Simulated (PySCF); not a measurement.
**Geometry relaxation, with input and output: Si2H6O2 (part 1 of 2)**

The run: geometry relaxation of Si2H6O2, SMILES O[SiH](O)[SiH3]. Method and program: PBE0-D3(BJ)/def2-SVPD geometry optimisation, gas phase (PySCF 2.14.0).

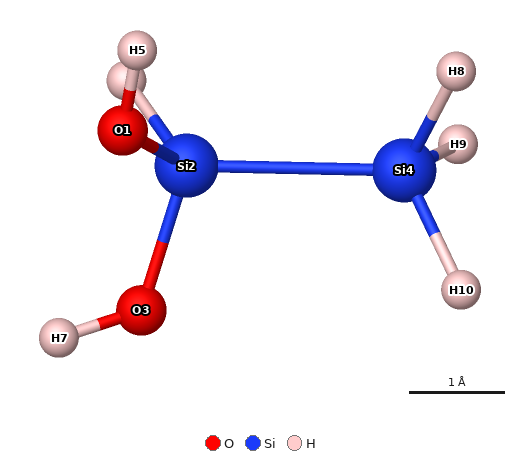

The starting structure (ball-and-stick view, seen at a tilt; atoms are numbered from 1 in the order of the input). Bond lengths as drawn: H–O 0.95 Å, H–Si 1.47 Å, O–Si 1.62 to 1.64 Å and Si–Si 2.29 Å.

Input
```
{"job": {"xc": "PBE0", "basis": "def2-SVPD", "d3": "d3bj", "grid": 2, "kind": "geom"}, "charge": 0, "multiplicity": 1}
O     -1.230875     1.429183     0.354577
Si    -0.670454     0.061005    -0.355836
O     -1.525996    -1.131564     0.335972
Si     1.528161    -0.385502     0.112138
H     -0.866318     2.280492     0.139904
H     -1.044254     0.158672    -1.776298
H     -2.440761    -0.990980     0.568249
H      2.322481     0.853211     0.189542
H      2.151992    -1.188922    -0.944059
H      1.776023    -1.085595     1.375811
```

The first line tells a small driver script what to run in PySCF; the rest is the geometry in Å.

Hardware: 1 CPU thread, shared host.

Run as:
```bash
OMP_NUM_THREADS=1 python <driver script> task.json out
```

Log
```
step   0  E = -732.42901008  max force = 0.025013
step   1  E = -732.43478270  max force = 0.001959
step   2  E = -732.43491826  max force = 0.000721
step   3  E = -732.43500641  max force = 0.000816
step   4  E = -732.43511701  max force = 0.001565
step   5  E = -732.43530299  max force = 0.002266
step   6  E = -732.43543850  max force = 0.001695
step   7  E = -732.43553943  max force = 0.000703
step   8  E = -732.43557477  max force = 0.000680
step   9  E = -732.43560723  max force = 0.000659
step  10  E = -732.43568488  max force = 0.001082
step  11  E = -732.43576696  max force = 0.001165
step  12  E = -732.43584233  max force = 0.001051
step  13  E = -732.43589336  max force = 0.000480
step  14  E = -732.43591756  max force = 0.000374
step  15  E = -732.43593553  max force = 0.000498
step  16  E = -732.43596416  max force = 0.000871
step  17  E = -732.43600137  max force = 0.000997
step  18  E = -732.43605480  max force = 0.000746
step  19  E = -732.43611575  max force = 0.000664
step  20  E = -732.43619318  max force = 0.000604
step  21  E = -732.43628729  max force = 0.000866
step  22  E = -732.43628124  max force = 0.001044
step  23  E = -732.43632003  max force = 0.000293
step  24  E = -732.43632717  max force = 0.000145
optimisation converged
```

Trajectory as extended XYZ (Å, eV, eV/Å), 25 frames, from step=0 to step=24
```
10
Properties=species:S:1:pos:R:3:forces:R:3 step=0 energy=-19930.40852
O    -1.2309    1.4292    0.3546   -0.3567   0.7747   0.6921
Si   -0.6704    0.0610   -0.3558    0.0127   0.1730  -0.6007
O    -1.5260   -1.1316    0.3360   -0.4032  -1.2862   0.6385
Si    1.5282   -0.3855    0.1121    0.5988   0.0167  -0.0488
H    -0.8663    2.2805    0.1399    0.1268   0.4082  -0.0892
H    -1.0442    0.1587   -1.7763    0.1884  -0.0141  -0.5921
H    -2.4408   -0.9910    0.5683   -0.2816   0.0388   0.0100
H     2.3225    0.8532    0.1895    0.1311   0.5011  -0.0418
H     2.1520   -1.1889   -0.9441    0.1570  -0.3429  -0.4747
H     1.7760   -1.0856    1.3758   -0.1734  -0.2693   0.5066
10
Properties=species:S:1:pos:R:3:forces:R:3 step=1 energy=-19930.56561
O    -1.2183    1.4649    0.4566    0.0094  -0.0990   0.0165
Si   -0.6851    0.0584   -0.2931    0.0239   0.1008  -0.0537
O    -1.5431   -1.1896    0.4020    0.0224   0.0513   0.0057
Si    1.5887   -0.3737    0.1023   -0.0137  -0.0112   0.0280
H    -0.8588    2.3136    0.1913    0.0039  -0.0240  -0.0383
H    -0.9630    0.1616   -1.7641   -0.0661   0.0106   0.0396
H    -2.4832   -1.0586    0.5513   -0.0014  -0.0116  -0.0357
H     2.3371    0.9249    0.1217   -0.0152  -0.0320   0.0124
H     2.1723   -1.2233   -0.9823   -0.0261  -0.0074   0.0300
H     1.7427   -1.0606    1.4194    0.0628   0.0226  -0.0047
10
Properties=species:S:1:pos:R:3:forces:R:3 step=2 energy=-19930.56930
O    -1.2180    1.4626    0.4614    0.0139  -0.0228   0.0371
Si   -0.6838    0.0625   -0.2936    0.0081   0.0236  -0.0336
O    -1.5410   -1.1859    0.3990    0.0106   0.0000   0.0320
Si    1.5899   -0.3752    0.1059   -0.0226  -0.0114   0.0141
H    -0.8626    2.3101    0.1874   -0.0026   0.0054  -0.0269
H    -0.9809    0.1681   -1.7592   -0.0176   0.0176   0.0061
H    -2.4831   -1.0590    0.5377   -0.0040  -0.0129  -0.0335
H     2.3405    0.9199    0.1168    0.0016   0.0022  -0.0014
H     2.1650   -1.2323   -0.9752   -0.0091  -0.0179   0.0048
H     1.7633   -1.0532    1.4247    0.0217   0.0162   0.0012
10
Properties=species:S:1:pos:R:3:forces:R:3 step=3 energy=-19930.57169
O    -1.2132    1.4639    0.4722    0.0214   0.0308   0.0418
Si   -0.6832    0.0681   -0.2903   -0.0078  -0.0341  -0.0101
O    -1.5365   -1.1845    0.3989    0.0053  -0.0136   0.0420
Si    1.5895   -0.3769    0.1085   -0.0069  -0.0029  -0.0089
H    -0.8660    2.3106    0.1842   -0.0147   0.0097  -0.0129
H    -0.9972    0.1796   -1.7513    0.0173   0.0213  -0.0113
H    -2.4830   -1.0697    0.5153   -0.0095  -0.0158  -0.0292
H     2.3451    0.9148    0.1001    0.0069   0.0100  -0.0173
H     2.1505   -1.2514   -0.9656    0.0013  -0.0138  -0.0027
H     1.7832   -1.0368    1.4331   -0.0134   0.0082   0.0085
10
Properties=species:S:1:pos:R:3:forces:R:3 step=4 energy=-19930.57470
O    -1.2027    1.4690    0.4940    0.0281   0.0600   0.0371
Si   -0.6824    0.0771   -0.2808   -0.0251  -0.0805   0.0217
O    -1.5290   -1.1835    0.4029   -0.0018  -0.0073   0.0382
Si    1.5887   -0.3792    0.1093    0.0144   0.0066  -0.0279
H    -0.8737    2.3151    0.1827   -0.0258   0.0115   0.0009
H    -1.0145    0.2004   -1.7366    0.0424   0.0224  -0.0234
H    -2.4827   -1.0944    0.4754   -0.0084  -0.0178  -0.0221
H     2.3544    0.9054    0.0606    0.0104   0.0114  -0.0325
H     2.1253   -1.2877   -0.9490    0.0097  -0.0075  -0.0070
H     1.8058   -1.0047    1.4466   -0.0438   0.0012   0.0150
10
Properties=species:S:1:pos:R:3:forces:R:3 step=5 energy=-19930.57976
O    -1.1772    1.4825    0.5448    0.0351   0.0713   0.0158
Si   -0.6806    0.0968   -0.2562   -0.0435  -0.1165   0.0678
O    -1.5151   -1.1795    0.4153   -0.0168   0.0044   0.0096
Si    1.5872   -0.3842    0.1064    0.0445   0.0228  -0.0461
H    -0.8981    2.3283    0.1863   -0.0370   0.0107   0.0209
H    -1.0403    0.2477   -1.7028    0.0612   0.0168  -0.0319
H    -2.4749   -1.1534    0.3876   -0.0011  -0.0111  -0.0013
H     2.3767    0.8785   -0.0405    0.0133   0.0051  -0.0465
H     2.0700   -1.3700   -0.9077    0.0169   0.0011  -0.0107
H     1.8415   -0.9291    1.4719   -0.0727  -0.0045   0.0224
10
Properties=species:S:1:pos:R:3:forces:R:3 step=6 energy=-19930.58345
O    -1.1555    1.4928    0.5870    0.0336   0.0424  -0.0033
Si   -0.6788    0.1110   -0.2345   -0.0399  -0.0871   0.0695
O    -1.5081   -1.1752    0.4258   -0.0183   0.0039  -0.0213
Si    1.5874   -0.3876    0.0991    0.0469   0.0267  -0.0376
H    -0.9255    2.3401    0.1981   -0.0343   0.0051   0.0245
H    -1.0498    0.2850   -1.6763    0.0488   0.0081  -0.0236
H    -2.4628   -1.1991    0.3226    0.0006   0.0037   0.0179
H     2.3961    0.8504   -0.1325    0.0087  -0.0039  -0.0377
H     2.0288   -1.4352   -0.8714    0.0134   0.0035  -0.0071
H     1.8573   -0.8646    1.4871   -0.0594  -0.0023   0.0187
10
Properties=species:S:1:pos:R:3:forces:R:3 step=7 energy=-19930.58620
O    -1.1420    1.4943    0.6138    0.0259  -0.0052  -0.0075
Si   -0.6768    0.1153   -0.2213   -0.0230  -0.0198   0.0294
O    -1.5084   -1.1739    0.4304   -0.0002  -0.0020  -0.0362
Si    1.5906   -0.3885    0.0886    0.0185   0.0116  -0.0071
H    -0.9486    2.3461    0.2154   -0.0217  -0.0004   0.0089
H    -1.0438    0.3050   -1.6630    0.0163   0.0041  -0.0054
H    -2.4583   -1.2171    0.2960   -0.0027   0.0150   0.0250
H     2.4103    0.8314   -0.1955   -0.0020  -0.0067  -0.0141
H     2.0128   -1.4711   -0.8518    0.0038   0.0003   0.0021
H     1.8532   -0.8237    1.4923   -0.0149   0.0030   0.0049
10
Properties=species:S:1:pos:R:3:forces:R:3 step=8 energy=-19930.58716
O    -1.1381    1.4889    0.6220    0.0180  -0.0190   0.0008
Si   -0.6753    0.1130   -0.2199   -0.0080   0.0151  -0.0009
O    -1.5102   -1.1755    0.4276    0.0091  -0.0123  -0.0350
Si    1.5937   -0.3887    0.0822   -0.0058  -0.0044   0.0104
H    -0.9593    2.3449    0.2265   -0.0129  -0.0013  -0.0050
H    -1.0368    0.3099   -1.6624   -0.0017   0.0050   0.0041
H    -2.4617   -1.2106    0.3026   -0.0038   0.0158   0.0231
H     2.4140    0.8275   -0.2147   -0.0045  -0.0017  -0.0017
H     2.0161   -1.4783   -0.8499   -0.0018  -0.0033   0.0067
H     1.8469   -0.8135    1.4911    0.0113   0.0061  -0.0026
10
Properties=species:S:1:pos:R:3:forces:R:3 step=9 energy=-19930.58804
O    -1.1323    1.4817    0.6331    0.0104  -0.0172   0.0109
Si   -0.6734    0.1116   -0.2198    0.0056   0.0339  -0.0208
O    -1.5104   -1.1783    0.4210    0.0096  -0.0256  -0.0322
Si    1.5963   -0.3904    0.0754   -0.0205  -0.0136   0.0190
H    -0.9739    2.3420    0.2387   -0.0068  -0.0021  -0.0153
H    -1.0333    0.3205   -1.6612   -0.0109   0.0053   0.0094
H    -2.4642   -1.2014    0.3122   -0.0040   0.0146   0.0215
H     2.4159    0.8217   -0.2384   -0.0034   0.0029   0.0057
H     2.0173   -1.4900   -0.8454   -0.0054  -0.0059   0.0082
H     1.8473   -0.7997    1.4894    0.0254   0.0077  -0.0064
10
Properties=species:S:1:pos:R:3:forces:R:3 step=10 energy=-19930.59016
O    -1.1136    1.4626    0.6666   -0.0030  -0.0012   0.0344
Si   -0.6680    0.1105   -0.2200    0.0267   0.0557  -0.0484
O    -1.5087   -1.1871    0.3978    0.0044  -0.0516  -0.0256
Si    1.6022   -0.3971    0.0573   -0.0379  -0.0222   0.0278
H    -1.0191    2.3319    0.2724    0.0022  -0.0033  -0.0345
H    -1.0298    0.3587   -1.6550   -0.0214   0.0036   0.0155
H    -2.4672   -1.1783    0.3389   -0.0024   0.0107   0.0168
H     2.4192    0.8012   -0.3100    0.0011   0.0093   0.0164
H     2.0139   -1.5292   -0.8270   -0.0113  -0.0092   0.0086
H     1.8603   -0.7555    1.4841    0.0416   0.0082  -0.0110
10
Properties=species:S:1:pos:R:3:forces:R:3 step=11 energy=-19930.59239
O    -1.0908    1.4435    0.7045   -0.0084   0.0189   0.0537
Si   -0.6617    0.1130   -0.2212    0.0311   0.0529  -0.0500
O    -1.5050   -1.1975    0.3651   -0.0016  -0.0599  -0.0185
Si    1.6073   -0.4059    0.0385   -0.0342  -0.0160   0.0234
H    -1.0762    2.3168    0.3089    0.0036  -0.0047  -0.0454
H    -1.0302    0.4099   -1.6451   -0.0195  -0.0014   0.0135
H    -2.4644   -1.1554    0.3713   -0.0014   0.0054   0.0089
H     2.4220    0.7720   -0.3937    0.0067   0.0094   0.0190
H     2.0023   -1.5781   -0.7994   -0.0140  -0.0095   0.0057
H     1.8860   -0.7005    1.4760    0.0377   0.0049  -0.0102
10
Properties=species:S:1:pos:R:3:forces:R:3 step=12 energy=-19930.59444
O    -1.0711    1.4332    0.7364   -0.0022   0.0262   0.0540
Si   -0.6560    0.1204   -0.2207    0.0177   0.0270  -0.0249
O    -1.4993   -1.2055    0.3328   -0.0043  -0.0403  -0.0094
Si    1.6106   -0.4136    0.0261   -0.0117  -0.0007   0.0079
H    -1.1329    2.3015    0.3342   -0.0034  -0.0040  -0.0396
H    -1.0330    0.4592   -1.6324   -0.0072  -0.0057   0.0033
H    -2.4558   -1.1434    0.3931   -0.0011   0.0006  -0.0002
H     2.4275    0.7393   -0.4662    0.0087   0.0027   0.0126
H     1.9809   -1.6243   -0.7667   -0.0124  -0.0055  -0.0001
H     1.9183   -0.6491    1.4684    0.0158  -0.0003  -0.0038
10
Properties=species:S:1:pos:R:3:forces:R:3 step=13 energy=-19930.59583
O    -1.0573    1.4349    0.7593    0.0102   0.0225   0.0247
Si   -0.6507    0.1310   -0.2151   -0.0021  -0.0013   0.0046
O    -1.4918   -1.2084    0.3131   -0.0020  -0.0100  -0.0024
Si    1.6130   -0.4178    0.0218    0.0101   0.0079  -0.0026
H    -1.1798    2.2908    0.3438   -0.0121  -0.0047  -0.0175
H    -1.0354    0.4943   -1.6182    0.0047  -0.0048  -0.0051
H    -2.4472   -1.1452    0.3884   -0.0009  -0.0021  -0.0037
H     2.4381    0.7081   -0.5176    0.0045  -0.0037   0.0040
H     1.9529   -1.6602   -0.7349   -0.0068   0.0003  -0.0049
H     1.9474   -0.6099    1.4645   -0.0056  -0.0042   0.0029
```

Time and hardware: the PBE0-D3(BJ)/def2-SVPD geometry optimisation behind this (10 atoms in its input) took 3.1 min of wall time on one thread of Arm Neoverse V2, with a peak memory of 0.57 GiB. The machine was shared with other jobs.
